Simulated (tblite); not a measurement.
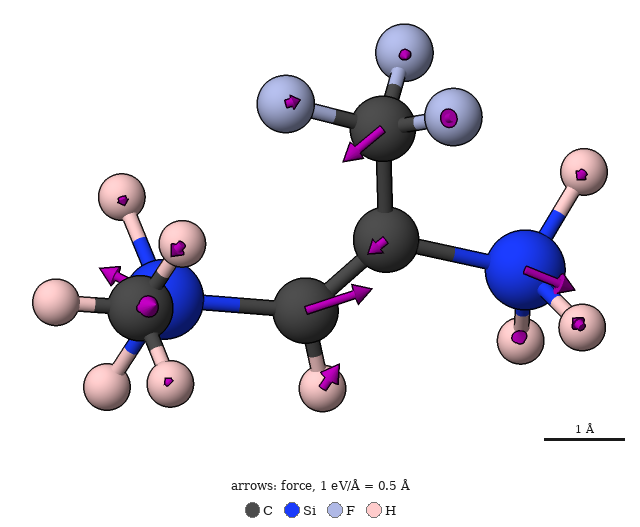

Starting geometry of C4H9F3Si2 with the computed forces as purple arrows. The picture is a ball-and-stick view, seen at a tilt.

These are results of GFN2-xTB geometry optimisation, gas phase (tblite 0.8.0), not measurements. 

What follows when this structure is relaxed?

It isn't relaxed: the largest force vector, on a Si atom, is 1.85 eV/Å. The final displacements have little in common with the starting forces (cosine between the two patterns 0.13). The energy falls by 0.295 eV in 150 geometry steps. The atom that moves furthest after the best rigid fit is an F atom (0.93 Å). By element the largest moves are F 0.93 Å, H 0.86 Å, Si 0.29 Å, C 0.18 Å. Among the contacts that change: C–Si 1.831 → 1.898 Å, C–Si 1.863 → 1.898 Å, C–C 1.515 → 1.489 Å, H–Si 1.488 → 1.462 Å. Among the angles between lasting bonds that change: C–C–C 128.6° → 119.5°, Si–C–H 110.6° → 115.7°, Si–C–C 109.1° → 114.1°. Among other motions, groups turn about C–C by about 45°, C–Si by about 30°. The run took 2.2 s on 1 thread of Arm Neoverse N1 (shared host).
